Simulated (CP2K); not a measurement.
# GFN0-xTB run of CH5NSi (SMILES C1N[SiH2]1)

Aim: the energy difference between two shapes of CH5NSi at GFN0-xTB, from 2 runs. Input form: an ASE script.

The results are computed with CP2K 2026.2.

1 further run of the same task is left out (it didn't finish).

**1. The structure to begin with**

CH5NSi: 8 atoms, total charge 0, spin state singlet. As SMILES, `C1N[SiH2]1`. The coordinates come from a GFN2-xTB relaxation.

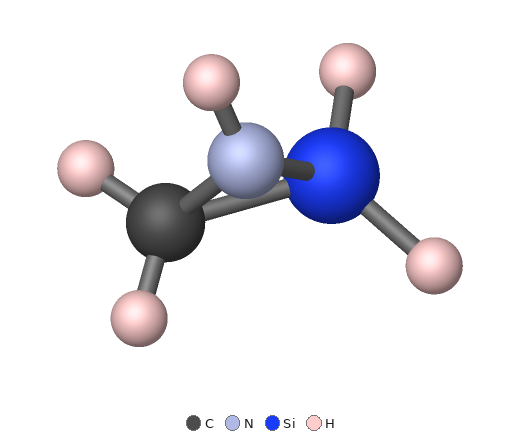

Viewed from a chosen angle; carbon dark grey, nitrogen light blue, silicon blue, hydrogen pink.

**2. Energy and gradient at GFN0-xTB**

Contents of job.py:

```python
import numpy as np
from ase import Atoms
from ase.calculators.cp2k import CP2K

atoms = Atoms(['C', 'N', 'Si', 'H', 'H', 'H', 'H', 'H'],
              positions=[(-0.601480, 0.326470, -0.637400),
                         (-0.301430, 0.556650, 0.796820),
                         (0.617540, -0.789630, 0.229040),
                         (-1.636050, 0.054530, -0.804830),
                         (-0.254880, 1.074640, -1.340490),
                         (-0.004380, 1.477640, 1.077330),
                         (2.014880, -0.678010, -0.157650),
                         (0.165810, -2.022310, 0.837180)])
atoms.set_cell([19.7, 19.5, 18.4])
atoms.center()
cp2k_input = """
&FORCE_EVAL
  METHOD QUICKSTEP
  &DFT
    CHARGE 0
    MULTIPLICITY 1
    &QS
      METHOD XTB
      EPS_DEFAULT 1.0E-10
      &XTB
        GFN_TYPE 0
        CHECK_ATOMIC_CHARGES F
      &END XTB
    &END QS
    &POISSON
      PERIODIC NONE
      POISSON_SOLVER ANALYTIC
    &END POISSON
    &SCF
      SCF_GUESS ATOMIC
      EPS_SCF 1.0E-06
      MAX_SCF 150
      ADDED_MOS 4
      &DIAGONALIZATION
        ALGORITHM STANDARD
      &END DIAGONALIZATION
      &MIXING
        METHOD DIRECT_P_MIXING
        ALPHA 0.4
      &END MIXING
      &SMEAR ON
        METHOD FERMI_DIRAC
        ELECTRONIC_TEMPERATURE [K] 300
      &END SMEAR
    &END SCF
    &PRINT
      &MOMENTS
        PERIODIC F
        REFERENCE COM
        MAX_MOMENT 1
      &END MOMENTS
      &MO ON
        ENERGIES T
        OCCUPATION_NUMBERS T
        NDIGITS 6
        &EACH
          QS_SCF 0
        &END EACH
        ADD_LAST NUMERIC
      &END MO
      &HIRSHFELD OFF
      &END HIRSHFELD
    &END PRINT
  &END DFT
  &SUBSYS
  &END SUBSYS
&END FORCE_EVAL
"""
cp2k = CP2K(command="cp2k.psmp -s", label="calc", inp=cp2k_input, basis_set=None, basis_set_file=None, potential_file=None, pseudo_potential=None, xc=None, cutoff=None, max_scf=None, charge=None, uks=False,
            force_eval_method=None, print_level="LOW", poisson_solver=None, stress_tensor=False)
atoms.calc = cp2k
print("E / eV:", round(atoms.get_potential_energy(), 6))
forces = atoms.get_forces()
print(np.array2string(forces, precision=5, suppress_small=True))
print("largest force / (eV/A): %.4f" % np.linalg.norm(forces, axis=1).max())
```

Run with:

```
$ OMP_NUM_THREADS=1 python job.py
```

The program printed:

```text
E / eV: -261.579039
[[ 0.44619 -0.57303  0.11332]
 [-0.20669  0.21281  0.24431]
 [ 0.2192  -0.34554 -0.44093]
 [-0.24483  0.00346  0.0146 ]
 [ 0.06323  0.17096  0.01986]
 [ 0.07283  0.22818 -0.00781]
 [-0.5119  -0.01509  0.23892]
 [ 0.16197  0.31825 -0.18226]]
largest force / (eV/A): 0.7351
```

calc.out:

```text
CP2K| version string:                                       CP2K version 2026.2
 CP2K| Input file name                                                  calc.inp

[... 19 lines left out ...]
 *** WARNING in qs_kind_types.F:2330 :: Information provided in the input ***
[... 51 lines left out ...]
  Core Hamiltonian energy:                                     -9.62319734440303
[... 2 lines left out ...]
  Charge equilibration energy:                                 -0.09981913558195
[... 2 lines left out ...]
  Fermi energy:                                                -0.28534532341649
[... 4 lines left out ...]
 TB_DIPOLE| Ref. Point [Bohr]      18.45349379      18.60226443      17.93915607
[... 2 lines left out ...]
 TB_DIPOLE| Derivative [a.u.]       0.00000000       0.00000000       0.00000000
[... 42 lines left out ...]
 -------------------------------------------------------------------------------
```

Wall time 0.66 s (1 thread of Arm Neoverse V2, shared host).

**3. The distorted shape**

Contents of job.py:

```python
import numpy as np
from ase import Atoms
from ase.calculators.cp2k import CP2K

atoms = Atoms(['C', 'N', 'Si', 'H', 'H', 'H', 'H', 'H'],
              positions=[(-0.593267, 0.343396, -0.628109),
                         (-0.300632, 0.568242, 0.805255),
                         (0.582702, -0.822033, 0.224740),
                         (-1.634499, 0.078587, -0.795059),
                         (-0.264884, 1.074339, -1.334260),
                         (-0.011563, 1.470088, 1.078091),
                         (2.023453, -0.673081, -0.209477),
                         (0.173977, -2.041299, 0.809604)])
atoms.set_cell([19.7, 19.5, 18.4])
atoms.center()
template = """
&FORCE_EVAL
   METHOD QUICKSTEP
   &DFT
      # Quickstep
      &QS
         METHOD XTB
         EPS_DEFAULT 1.0E-10
         &XTB
            GFN_TYPE 0
            CHECK_ATOMIC_CHARGES F
         &END XTB
      &END QS
      &POISSON
         PERIODIC NONE
         POISSON_SOLVER ANALYTIC
      &END POISSON
      &SCF
         SCF_GUESS ATOMIC
         EPS_SCF 1.0E-06
         MAX_SCF 150
         ADDED_MOS 4
         &DIAGONALIZATION
            ALGORITHM STANDARD
         &END DIAGONALIZATION
         &MIXING
            METHOD DIRECT_P_MIXING
            ALPHA 0.4
         &END MIXING
         &SMEAR ON
            METHOD FERMI_DIRAC
            ELECTRONIC_TEMPERATURE [K] 300
         &END SMEAR
      &END SCF
      &PRINT
         &MOMENTS
            PERIODIC F
            REFERENCE COM
            MAX_MOMENT 1
         &END MOMENTS
         &MO ON
            ENERGIES T
            OCCUPATION_NUMBERS T
            NDIGITS 6
            &EACH
               QS_SCF 0
            &END EACH
            ADD_LAST NUMERIC
         &END MO
         &HIRSHFELD OFF
         &END HIRSHFELD
      &END PRINT
   &END DFT
   &SUBSYS
   &END SUBSYS
&END FORCE_EVAL
"""
calc = CP2K(command="cp2k.psmp -s", label="molecule", inp=template, basis_set=None, basis_set_file=None, potential_file=None, pseudo_potential=None, xc=None, cutoff=None, max_scf=None, charge=None, uks=False,
            force_eval_method=None, print_level="LOW", poisson_solver=None, stress_tensor=False)
atoms.calc = calc
print("E / eV:", round(atoms.get_potential_energy(), 6))
forces = atoms.get_forces()
print(np.array2string(forces, precision=5, suppress_small=True))
print("largest force / (eV/A): %.4f" % np.linalg.norm(forces, axis=1).max())
```

Run with:

```
$ OMP_NUM_THREADS=1 python job.py
```

The program printed:

```text
E / eV: -261.508761
[[-0.05203 -1.05128  0.289  ]
 [-0.31705 -0.88197 -0.08137]
 [ 0.98774  0.52379 -0.79065]
 [-0.17144  0.00718  0.04438]
 [ 0.33021  0.56958 -0.29048]
 [ 0.39937  1.09325  0.30091]
 [-1.15774 -0.12809  0.46911]
 [-0.01906 -0.13247  0.0591 ]]
largest force / (eV/A): 1.3694
```

molecule.out:

```text
CP2K| version string:                                       CP2K version 2026.2
 CP2K| Input file name                                              molecule.inp

[... 19 lines left out ...]
 *** WARNING in qs_kind_types.F:2330 :: Information provided in the input ***
[... 51 lines left out ...]
  Core Hamiltonian energy:                                     -9.62411307758459
[... 2 lines left out ...]
  Charge equilibration energy:                                 -0.10024739960962
[... 2 lines left out ...]
  Fermi energy:                                                -0.28693405855717
[... 4 lines left out ...]
 TB_DIPOLE| Ref. Point [Bohr]      18.41620933      18.61001655      17.93401496
[... 2 lines left out ...]
 TB_DIPOLE| Derivative [a.u.]       0.00000000       0.00000000       0.00000000
[... 42 lines left out ...]
 -------------------------------------------------------------------------------
```

It took 0.66 s on 1 thread of Arm Neoverse V2, shared host.

**4. Summary of results**

At GFN0-xTB:

| quantity | value |
| --- | --- |
| first shape: total energy | -9.61285 Eh |
| first shape: dipole moment (from atomic charges alone) | 3.60 D |
| first shape: HOMO energy | -10.96 eV |
| first shape: LUMO energy | -6.87 eV |
| first shape: HOMO–LUMO gap | 4.10 eV |
| first shape: dispersion energy | -4.52 kJ/mol |
| distorted shape: total energy | -9.61027 Eh |
| distorted shape: dipole moment (from atomic charges alone) | 3.65 D |
| distorted shape: HOMO energy | -10.96 eV |
| distorted shape: LUMO energy | -6.91 eV |
| distorted shape: HOMO–LUMO gap | 4.05 eV |
| distorted shape: dispersion energy | -4.51 kJ/mol |
| energy change with the atoms displaced | 0.070 eV |

In words: With the atoms displaced the energy rises by 0.07 eV (6.8 kJ/mol). The first shape isn't relaxed at this level, so the change isn't measured from a minimum. The dipole (first shape) comes from point charges on the atoms alone, without atomic dipoles, so it is partial. The dipole (distorted shape) comes from point charges on the atoms alone, without atomic dipoles, so it is partial.
